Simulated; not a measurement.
# Run report: ZrNH₅ClO₂F, molecular dynamics (part 1 of 5)

- system: ZrNH₅ClO₂F
- method: RKS PBE/def2-SVP

It belongs to a series of runs on one base structure; here: dynamics from the highest image of the converged band. Figures and captions count atoms from 1; the log counts them from 0 in places.

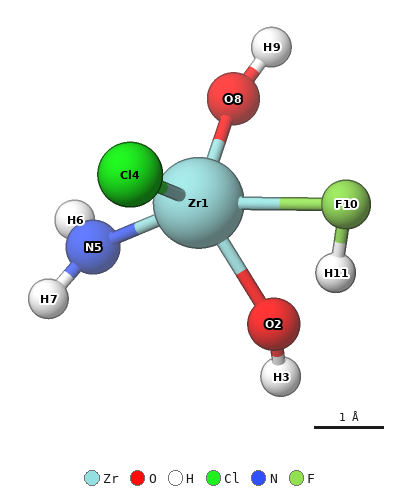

**Figure 1.** The input geometry (ball-and-stick view, seen at a tilt; atoms are numbered from 1 in the order of the input). Sticks mark near contacts. Bond lengths as drawn: Cl–Zr 2.39 Å, F–H 1.08 Å, F–Zr 2.34 Å, H–N 1.03 Å, H–O 0.97 Å, N–Zr 2.03 Å and O–Zr 1.92 to 2.10 Å.

Input:
```yaml
crystal:
  periodic: [false, false, false]
  atoms:
    - { symbol: Zr, position_ang: [0.067081, -0.186272, 0.001825] }
    - { symbol: O, position_ang: [0.129381, 0.090745, 2.078036] }
    - { symbol: H, position_ang: [-0.403611, 0.527536, 2.760465] }
    - { symbol: Cl, position_ang: [2.174583, 0.22336, -1.051178] }
    - { symbol: "N", position_ang: [-1.014034, 1.479231, -0.430961] }
    - { symbol: H, position_ang: [-1.942816, 1.479762, -0.868284] }
    - { symbol: H, position_ang: [-0.732607, 2.45485, -0.271028] }
    - { symbol: O, position_ang: [-1.07778, -1.496738, -0.807693] }
    - { symbol: H, position_ang: [-1.364633, -2.395029, -1.028565] }
    - { symbol: F, position_ang: [0.938905, -1.88675, 1.352254] }
    - { symbol: H, position_ang: [0.625534, -1.116596, 2.046228] }
basis:
  gaussian: { orbitals: def2-SVP }
hamiltonian:
  xc: pbe
md:
  timestep: 0.5
  n_steps: 200
  ensemble: nve
  temperature: 100.0
  initial_velocities: maxwell_boltzmann
  seed: 8760
```

Machine: 4 threads of Intel Xeon @ 3.00GHz (Skylake/Cascade Lake), 12 GiB of memory available, shared host.

Launched with:
```bash
dft run input.yaml --threads 4 --pin off --max-ram 5120MiB --backend cpu --events-out ev --progress --plain --runs-dir out
```

What the program printed:
```
Engine: dft, x86_64-unknown-linux-gnu
Functional definition: PBE
  parameter kappa = 0.804
  parameter beta = 0.06672455060314922
  exchange = pbe_x(kappa = kappa, mu = beta*pi^2/3)
  correlation = pbe_c(beta = beta)
1369 factors; their error is unknown
mean field evaluation 1: about -22149.1526 eV, gradient 1.0e2 eV
mean field evaluation 2: about -21950.0194 eV, gradient 3.0e2 eV
mean field evaluation 4: about -22167.2606 eV, gradient 3.0e1 eV
mean field evaluation 8: about -22169.1502 eV, gradient 4.2e-1 eV
mean field evaluation 16: about -22169.0995 eV, gradient 7.1e-4 eV
mean field -22169.09949476 eV, -814.6993796770 hartree, gradient 2.3e-5 eV, S^2 0.000000; 0 other end points of the search recorded, 0 dependent functions left out
the calculation of the forces begins
reference -22169.09958855 eV, -814.6993831239 hartree; 33, 33 occupied and 97, 97 virtual orbitals, 1369 factors
md step     0: t =     0.00 fs  T =   100.0 K  F+E_penalty+E_count = -22169.09949476 eV  E_kin = 0.116334 eV  conserved = -22168.98316076 eV  (31 SCF iters)
these checks for a lower state are left out or cut short: starts, cluster_reference, orbital_swaps, neighbouring_geometries, increment
1369 factors; their error is unknown
mean field -22169.09776677 eV, -814.6993161746 hartree, gradient 1.0e-5 eV, S^2 0.000000; 0 other end points of the search recorded, 0 dependent functions left out
the calculation of the forces begins
reference -22169.09786056 eV, -814.6993196213 hartree; 33, 33 occupied and 97, 97 virtual orbitals, 1369 factors
md step     1: t =     0.50 fs  T =    98.6 K  F+E_penalty+E_count = -22169.09776677 eV  E_kin = 0.114650 eV  conserved = -22168.98311691 eV  (32 SCF iters)
[... from here on the SCF iterations and repeated set-up lines of each step are left out, up to the last step ...]
md step     2: t =     1.00 fs  T =    94.6 K  F+E_penalty+E_count = -22169.09301864 eV  E_kin = 0.110009 eV  conserved = -22168.98300998 eV  (32 SCF iters)
md step     3: t =     1.50 fs  T =    89.4 K  F+E_penalty+E_count = -22169.08690861 eV  E_kin = 0.104021 eV  conserved = -22168.98288744 eV  (32 SCF iters)
md step     4: t =     2.00 fs  T =    84.7 K  F+E_penalty+E_count = -22169.08134258 eV  E_kin = 0.098541 eV  conserved = -22168.98280119 eV  (32 SCF iters)
md step     5: t =     2.50 fs  T =    81.6 K  F+E_penalty+E_count = -22169.07766458 eV  E_kin = 0.094879 eV  conserved = -22168.98278512 eV  (32 SCF iters)
md step     6: t =     3.00 fs  T =    80.2 K  F+E_penalty+E_count = -22169.07612644 eV  E_kin = 0.093285 eV  conserved = -22168.98284143 eV  (32 SCF iters)
md step     7: t =     3.50 fs  T =    79.9 K  F+E_penalty+E_count = -22169.07585744 eV  E_kin = 0.092918 eV  conserved = -22168.98293911 eV  (32 SCF iters)
md step     8: t =     4.00 fs  T =    79.4 K  F+E_penalty+E_count = -22169.07534540 eV  E_kin = 0.092317 eV  conserved = -22168.98302820 eV  (33 SCF iters)
md step     9: t =     4.50 fs  T =    77.5 K  F+E_penalty+E_count = -22169.07321379 eV  E_kin = 0.090151 eV  conserved = -22168.98306233 eV  (33 SCF iters)
md step    10: t =     5.00 fs  T =    73.9 K  F+E_penalty+E_count = -22169.06894354 eV  E_kin = 0.085924 eV  conserved = -22168.98301986 eV  (33 SCF iters)
md step    11: t =     5.50 fs  T =    69.0 K  F+E_penalty+E_count = -22169.06319749 eV  E_kin = 0.080280 eV  conserved = -22168.98291763 eV  (33 SCF iters)
md step    12: t =     6.00 fs  T =    64.3 K  F+E_penalty+E_count = -22169.05755878 eV  E_kin = 0.074755 eV  conserved = -22168.98280405 eV  (33 SCF iters)
md step    13: t =     6.50 fs  T =    61.1 K  F+E_penalty+E_count = -22169.05378402 eV  E_kin = 0.071049 eV  conserved = -22168.98273513 eV  (33 SCF iters)
md step    14: t =     7.00 fs  T =    60.3 K  F+E_penalty+E_count = -22169.05294133 eV  E_kin = 0.070197 eV  conserved = -22168.98274444 eV  (32 SCF iters)
md step    15: t =     7.50 fs  T =    61.9 K  F+E_penalty+E_count = -22169.05489392 eV  E_kin = 0.072069 eV  conserved = -22168.98282514 eV  (32 SCF iters)
md step    16: t =     8.00 fs  T =    64.9 K  F+E_penalty+E_count = -22169.05839936 eV  E_kin = 0.075463 eV  conserved = -22168.98293636 eV  (33 SCF iters)
md step    17: t =     8.50 fs  T =    67.7 K  F+E_penalty+E_count = -22169.06173237 eV  E_kin = 0.078705 eV  conserved = -22168.98302760 eV  (33 SCF iters)
md step    18: t =     9.00 fs  T =    69.1 K  F+E_penalty+E_count = -22169.06346549 eV  E_kin = 0.080402 eV  conserved = -22168.98306364 eV  (33 SCF iters)
md step    19: t =     9.50 fs  T =    68.8 K  F+E_penalty+E_count = -22169.06302357 eV  E_kin = 0.079987 eV  conserved = -22168.98303684 eV  (32 SCF iters)
md step    20: t =    10.00 fs  T =    66.9 K  F+E_penalty+E_count = -22169.06081263 eV  E_kin = 0.077847 eV  conserved = -22168.98296540 eV  (33 SCF iters)
md step    21: t =    10.50 fs  T =    64.5 K  F+E_penalty+E_count = -22169.05794007 eV  E_kin = 0.075057 eV  conserved = -22168.98288320 eV  (33 SCF iters)
md step    22: t =    11.00 fs  T =    62.6 K  F+E_penalty+E_count = -22169.05568145 eV  E_kin = 0.072854 eV  conserved = -22168.98282699 eV  (33 SCF iters)
md step    23: t =    11.50 fs  T =    62.0 K  F+E_penalty+E_count = -22169.05490271 eV  E_kin = 0.072080 eV  conserved = -22168.98282294 eV  (33 SCF iters)
md step    24: t =    12.00 fs  T =    62.6 K  F+E_penalty+E_count = -22169.05565511 eV  E_kin = 0.072780 eV  conserved = -22168.98287503 eV  (33 SCF iters)
md step    25: t =    12.50 fs  T =    63.7 K  F+E_penalty+E_count = -22169.05712217 eV  E_kin = 0.074162 eV  conserved = -22168.98296052 eV  (32 SCF iters)
md step    26: t =    13.00 fs  T =    64.4 K  F+E_penalty+E_count = -22169.05798047 eV  E_kin = 0.074943 eV  conserved = -22168.98303766 eV  (33 SCF iters)
md step    27: t =    13.50 fs  T =    63.6 K  F+E_penalty+E_count = -22169.05704622 eV  E_kin = 0.073981 eV  conserved = -22168.98306560 eV  (33 SCF iters)
md step    28: t =    14.00 fs  T =    60.9 K  F+E_penalty+E_count = -22169.05389856 eV  E_kin = 0.070871 eV  conserved = -22168.98302735 eV  (33 SCF iters)
md step    29: t =    14.50 fs  T =    56.9 K  F+E_penalty+E_count = -22169.04913205 eV  E_kin = 0.066190 eV  conserved = -22168.98294155 eV  (33 SCF iters)
md step    30: t =    15.00 fs  T =    52.6 K  F+E_penalty+E_count = -22169.04406816 eV  E_kin = 0.061216 eV  conserved = -22168.98285259 eV  (33 SCF iters)
md step    31: t =    15.50 fs  T =    49.2 K  F+E_penalty+E_count = -22169.04007925 eV  E_kin = 0.057276 eV  conserved = -22168.98280374 eV  (33 SCF iters)
md step    32: t =    16.00 fs  T =    47.4 K  F+E_penalty+E_count = -22169.03792884 eV  E_kin = 0.055117 eV  conserved = -22168.98281161 eV  (33 SCF iters)
md step    33: t =    16.50 fs  T =    47.0 K  F+E_penalty+E_count = -22169.03751249 eV  E_kin = 0.054653 eV  conserved = -22168.98285990 eV  (33 SCF iters)
md step    34: t =    17.00 fs  T =    47.4 K  F+E_penalty+E_count = -22169.03809625 eV  E_kin = 0.055182 eV  conserved = -22168.98291472 eV  (33 SCF iters)
md step    35: t =    17.50 fs  T =    48.0 K  F+E_penalty+E_count = -22169.03882991 eV  E_kin = 0.055883 eV  conserved = -22168.98294717 eV  (33 SCF iters)
md step    36: t =    18.00 fs  T =    48.4 K  F+E_penalty+E_count = -22169.03919762 eV  E_kin = 0.056251 eV  conserved = -22168.98294668 eV  (33 SCF iters)
md step    37: t =    18.50 fs  T =    48.4 K  F+E_penalty+E_count = -22169.03919405 eV  E_kin = 0.056274 eV  conserved = -22168.98292048 eV  (33 SCF iters)
md step    38: t =    19.00 fs  T =    48.4 K  F+E_penalty+E_count = -22169.03922225 eV  E_kin = 0.056337 eV  conserved = -22168.98288516 eV  (33 SCF iters)
md step    39: t =    19.50 fs  T =    49.0 K  F+E_penalty+E_count = -22169.03983767 eV  E_kin = 0.056980 eV  conserved = -22168.98285735 eV  (32 SCF iters)
md step    40: t =    20.00 fs  T =    50.4 K  F+E_penalty+E_count = -22169.04147701 eV  E_kin = 0.058627 eV  conserved = -22168.98285010 eV  (33 SCF iters)
md step    41: t =    20.50 fs  T =    52.8 K  F+E_penalty+E_count = -22169.04425369 eV  E_kin = 0.061385 eV  conserved = -22168.98286869 eV  (33 SCF iters)
md step    42: t =    21.00 fs  T =    55.8 K  F+E_penalty+E_count = -22169.04787269 eV  E_kin = 0.064963 eV  conserved = -22168.98290944 eV  (33 SCF iters)
md step    43: t =    21.50 fs  T =    59.1 K  F+E_penalty+E_count = -22169.05169483 eV  E_kin = 0.068736 eV  conserved = -22168.98295875 eV  (33 SCF iters)
md step    44: t =    22.00 fs  T =    61.9 K  F+E_penalty+E_count = -22169.05495921 eV  E_kin = 0.071963 eV  conserved = -22168.98299616 eV  (33 SCF iters)
md step    45: t =    22.50 fs  T =    63.7 K  F+E_penalty+E_count = -22169.05709874 eV  E_kin = 0.074094 eV  conserved = -22168.98300513 eV  (33 SCF iters)
md step    46: t =    23.00 fs  T =    64.5 K  F+E_penalty+E_count = -22169.05798573 eV  E_kin = 0.075001 eV  conserved = -22168.98298498 eV  (33 SCF iters)
md step    47: t =    23.50 fs  T =    64.5 K  F+E_penalty+E_count = -22169.05793282 eV  E_kin = 0.074979 eV  conserved = -22168.98295382 eV  (33 SCF iters)
md step    48: t =    24.00 fs  T =    64.0 K  F+E_penalty+E_count = -22169.05741562 eV  E_kin = 0.074479 eV  conserved = -22168.98293673 eV  (33 SCF iters)
md step    49: t =    24.50 fs  T =    63.4 K  F+E_penalty+E_count = -22169.05670004 eV  E_kin = 0.073754 eV  conserved = -22168.98294557 eV  (33 SCF iters)
md step    50: t =    25.00 fs  T =    62.5 K  F+E_penalty+E_count = -22169.05566253 eV  E_kin = 0.072692 eV  conserved = -22168.98297012 eV  (33 SCF iters)
md step    51: t =    25.50 fs  T =    61.0 K  F+E_penalty+E_count = -22169.05394401 eV  E_kin = 0.070958 eV  conserved = -22168.98298588 eV  (34 SCF iters)
md step    52: t =    26.00 fs  T =    58.7 K  F+E_penalty+E_count = -22169.05131626 eV  E_kin = 0.068343 eV  conserved = -22168.98297320 eV  (33 SCF iters)
md step    53: t =    26.50 fs  T =    55.9 K  F+E_penalty+E_count = -22169.04797794 eV  E_kin = 0.065046 eV  conserved = -22168.98293161 eV  (33 SCF iters)
md step    54: t =    27.00 fs  T =    53.0 K  F+E_penalty+E_count = -22169.04456841 eV  E_kin = 0.061690 eV  conserved = -22168.98287889 eV  (33 SCF iters)
md step    55: t =    27.50 fs  T =    50.8 K  F+E_penalty+E_count = -22169.04189982 eV  E_kin = 0.059060 eV  conserved = -22168.98283986 eV  (33 SCF iters)
md step    56: t =    28.00 fs  T =    49.6 K  F+E_penalty+E_count = -22169.04057711 eV  E_kin = 0.057744 eV  conserved = -22168.98283262 eV  (33 SCF iters)
md step    57: t =    28.50 fs  T =    49.7 K  F+E_penalty+E_count = -22169.04071710 eV  E_kin = 0.057857 eV  conserved = -22168.98285996 eV  (32 SCF iters)
md step    58: t =    29.00 fs  T =    50.7 K  F+E_penalty+E_count = -22169.04190201 eV  E_kin = 0.058993 eV  conserved = -22168.98290887 eV  (32 SCF iters)
md step    59: t =    29.50 fs  T =    51.9 K  F+E_penalty+E_count = -22169.04337991 eV  E_kin = 0.060423 eV  conserved = -22168.98295672 eV  (32 SCF iters)
md step    60: t =    30.00 fs  T =    52.8 K  F+E_penalty+E_count = -22169.04441616 eV  E_kin = 0.061435 eV  conserved = -22168.98298129 eV  (32 SCF iters)
md step    61: t =    30.50 fs  T =    53.0 K  F+E_penalty+E_count = -22169.04463985 eV  E_kin = 0.061669 eV  conserved = -22168.98297055 eV  (32 SCF iters)
md step    62: t =    31.00 fs  T =    52.7 K  F+E_penalty+E_count = -22169.04422923 eV  E_kin = 0.061300 eV  conserved = -22168.98292910 eV  (33 SCF iters)
md step    63: t =    31.50 fs  T =    52.4 K  F+E_penalty+E_count = -22169.04383572 eV  E_kin = 0.060957 eV  conserved = -22168.98287843 eV  (33 SCF iters)
md step    64: t =    32.00 fs  T =    52.8 K  F+E_penalty+E_count = -22169.04424771 eV  E_kin = 0.061400 eV  conserved = -22168.98284803 eV  (33 SCF iters)
md step    65: t =    32.50 fs  T =    54.2 K  F+E_penalty+E_count = -22169.04592945 eV  E_kin = 0.063068 eV  conserved = -22168.98286103 eV  (33 SCF iters)
md step    66: t =    33.00 fs  T =    56.5 K  F+E_penalty+E_count = -22169.04867099 eV  E_kin = 0.065753 eV  conserved = -22168.98291815 eV  (33 SCF iters)
md step    67: t =    33.50 fs  T =    59.0 K  F+E_penalty+E_count = -22169.05158285 eV  E_kin = 0.068589 eV  conserved = -22168.98299379 eV  (33 SCF iters)
md step    68: t =    34.00 fs  T =    60.6 K  F+E_penalty+E_count = -22169.05349161 eV  E_kin = 0.070443 eV  conserved = -22168.98304879 eV  (33 SCF iters)
md step    69: t =    34.50 fs  T =    60.6 K  F+E_penalty+E_count = -22169.05354037 eV  E_kin = 0.070487 eV  conserved = -22168.98305307 eV  (33 SCF iters)
md step    70: t =    35.00 fs  T =    59.0 K  F+E_penalty+E_count = -22169.05165264 eV  E_kin = 0.068650 eV  conserved = -22168.98300260 eV  (33 SCF iters)
md step    71: t =    35.50 fs  T =    56.5 K  F+E_penalty+E_count = -22169.04859914 eV  E_kin = 0.065678 eV  conserved = -22168.98292073 eV  (33 SCF iters)
md step    72: t =    36.00 fs  T =    54.0 K  F+E_penalty+E_count = -22169.04564147 eV  E_kin = 0.062796 eV  conserved = -22168.98284538 eV  (33 SCF iters)
md step    73: t =    36.50 fs  T =    52.6 K  F+E_penalty+E_count = -22169.04394481 eV  E_kin = 0.061134 eV  conserved = -22168.98281110 eV  (33 SCF iters)
md step    74: t =    37.00 fs  T =    52.6 K  F+E_penalty+E_count = -22169.04403821 eV  E_kin = 0.061204 eV  conserved = -22168.98283441 eV  (33 SCF iters)
md step    75: t =    37.50 fs  T =    53.9 K  F+E_penalty+E_count = -22169.04555459 eV  E_kin = 0.062647 eV  conserved = -22168.98290720 eV  (33 SCF iters)
md step    76: t =    38.00 fs  T =    55.3 K  F+E_penalty+E_count = -22169.04735974 eV  E_kin = 0.064361 eV  conserved = -22168.98299882 eV  (33 SCF iters)
md step    77: t =    38.50 fs  T =    55.8 K  F+E_penalty+E_count = -22169.04803551 eV  E_kin = 0.064969 eV  conserved = -22168.98306682 eV  (33 SCF iters)
md step    78: t =    39.00 fs  T =    54.6 K  F+E_penalty+E_count = -22169.04654415 eV  E_kin = 0.063470 eV  conserved = -22168.98307411 eV  (33 SCF iters)
md step    79: t =    39.50 fs  T =    51.4 K  F+E_penalty+E_count = -22169.04279981 eV  E_kin = 0.059792 eV  conserved = -22168.98300778 eV  (31 SCF iters)
md step    80: t =    40.00 fs  T =    47.2 K  F+E_penalty+E_count = -22169.03785684 eV  E_kin = 0.054966 eV  conserved = -22168.98289041 eV  (33 SCF iters)
md step    81: t =    40.50 fs  T =    43.6 K  F+E_penalty+E_count = -22169.03354774 eV  E_kin = 0.050773 eV  conserved = -22168.98277466 eV  (33 SCF iters)
md step    82: t =    41.00 fs  T =    42.1 K  F+E_penalty+E_count = -22169.03166565 eV  E_kin = 0.048947 eV  conserved = -22168.98271863 eV  (33 SCF iters)
md step    83: t =    41.50 fs  T =    43.3 K  F+E_penalty+E_count = -22169.03307402 eV  E_kin = 0.050321 eV  conserved = -22168.98275327 eV  (33 SCF iters)
md step    84: t =    42.00 fs  T =    46.7 K  F+E_penalty+E_count = -22169.03723621 eV  E_kin = 0.054373 eV  conserved = -22168.98286288 eV  (33 SCF iters)
md step    85: t =    42.50 fs  T =    51.1 K  F+E_penalty+E_count = -22169.04245650 eV  E_kin = 0.059463 eV  conserved = -22168.98299331 eV  (33 SCF iters)
md step    86: t =    43.00 fs  T =    54.7 K  F+E_penalty+E_count = -22169.04670767 eV  E_kin = 0.063625 eV  conserved = -22168.98308283 eV  (33 SCF iters)
md step    87: t =    43.50 fs  T =    56.3 K  F+E_penalty+E_count = -22169.04858073 eV  E_kin = 0.065486 eV  conserved = -22168.98309502 eV  (33 SCF iters)
md step    88: t =    44.00 fs  T =    55.7 K  F+E_penalty+E_count = -22169.04786105 eV  E_kin = 0.064829 eV  conserved = -22168.98303247 eV  (33 SCF iters)
md step    89: t =    44.50 fs  T =    53.8 K  F+E_penalty+E_count = -22169.04550066 eV  E_kin = 0.062570 eV  conserved = -22168.98293039 eV  (33 SCF iters)
md step    90: t =    45.00 fs  T =    51.8 K  F+E_penalty+E_count = -22169.04308006 eV  E_kin = 0.060243 eV  conserved = -22168.98283660 eV  (33 SCF iters)
md step    91: t =    45.50 fs  T =    50.9 K  F+E_penalty+E_count = -22169.04206014 eV  E_kin = 0.059269 eV  conserved = -22168.98279143 eV  (32 SCF iters)
md step    92: t =    46.00 fs  T =    51.9 K  F+E_penalty+E_count = -22169.04314645 eV  E_kin = 0.060333 eV  conserved = -22168.98281319 eV  (32 SCF iters)
md step    93: t =    46.50 fs  T =    54.2 K  F+E_penalty+E_count = -22169.04599792 eV  E_kin = 0.063105 eV  conserved = -22168.98289274 eV  (33 SCF iters)
md step    94: t =    47.00 fs  T =    57.1 K  F+E_penalty+E_count = -22169.04937175 eV  E_kin = 0.066375 eV  conserved = -22168.98299659 eV  (33 SCF iters)
md step    95: t =    47.50 fs  T =    58.9 K  F+E_penalty+E_count = -22169.05165239 eV  E_kin = 0.068574 eV  conserved = -22168.98307861 eV  (33 SCF iters)
md step    96: t =    48.00 fs  T =    58.9 K  F+E_penalty+E_count = -22169.05157446 eV  E_kin = 0.068476 eV  conserved = -22168.98309851 eV  (33 SCF iters)
md step    97: t =    48.50 fs  T =    56.6 K  F+E_penalty+E_count = -22169.04884521 eV  E_kin = 0.065803 eV  conserved = -22168.98304187 eV  (33 SCF iters)
md step    98: t =    49.00 fs  T =    52.8 K  F+E_penalty+E_count = -22169.04435757 eV  E_kin = 0.061426 eV  conserved = -22168.98293137 eV  (32 SCF iters)
md step    99: t =    49.50 fs  T =    49.0 K  F+E_penalty+E_count = -22169.03982744 eV  E_kin = 0.057007 eV  conserved = -22168.98282005 eV  (33 SCF iters)
md step   100: t =    50.00 fs  T =    46.6 K  F+E_penalty+E_count = -22169.03697491 eV  E_kin = 0.054211 eV  conserved = -22168.98276421 eV  (33 SCF iters)
md step   101: t =    50.50 fs  T =    46.3 K  F+E_penalty+E_count = -22169.03666378 eV  E_kin = 0.053873 eV  conserved = -22168.98279115 eV  (33 SCF iters)
md step   102: t =    51.00 fs  T =    47.8 K  F+E_penalty+E_count = -22169.03848604 eV  E_kin = 0.055603 eV  conserved = -22168.98288292 eV  (33 SCF iters)
md step   103: t =    51.50 fs  T =    49.9 K  F+E_penalty+E_count = -22169.04103211 eV  E_kin = 0.058044 eV  conserved = -22168.98298848 eV  (33 SCF iters)
md step   104: t =    52.00 fs  T =    51.2 K  F+E_penalty+E_count = -22169.04267026 eV  E_kin = 0.059616 eV  conserved = -22168.98305412 eV  (33 SCF iters)
md step   105: t =    52.50 fs  T =    51.0 K  F+E_penalty+E_count = -22169.04237667 eV  E_kin = 0.059326 eV  conserved = -22168.98305052 eV  (33 SCF iters)
md step   106: t =    53.00 fs  T =    49.2 K  F+E_penalty+E_count = -22169.04019050 eV  E_kin = 0.057206 eV  conserved = -22168.98298470 eV  (33 SCF iters)
md step   107: t =    53.50 fs  T =    46.6 K  F+E_penalty+E_count = -22169.03711948 eV  E_kin = 0.054229 eV  conserved = -22168.98289078 eV  (33 SCF iters)
md step   108: t =    54.00 fs  T =    44.5 K  F+E_penalty+E_count = -22169.03461726 eV  E_kin = 0.051805 eV  conserved = -22168.98281197 eV  (33 SCF iters)
md step   109: t =    54.50 fs  T =    43.9 K  F+E_penalty+E_count = -22169.03390949 eV  E_kin = 0.051127 eV  conserved = -22168.98278227 eV  (34 SCF iters)
md step   110: t =    55.00 fs  T =    45.3 K  F+E_penalty+E_count = -22169.03545938 eV  E_kin = 0.052645 eV  conserved = -22168.98281400 eV  (33 SCF iters)
md step   111: t =    55.50 fs  T =    48.0 K  F+E_penalty+E_count = -22169.03877233 eV  E_kin = 0.055878 eV  conserved = -22168.98289401 eV  (33 SCF iters)
```

Cost: the PBE/def2-SVP dynamics run behind this (11 atoms in its input) took 5.3 min on 4 threads of Intel Xeon Platinum 8223CL (Skylake/Cascade Lake). The machine was shared, so the time is rough. The program was a development build.
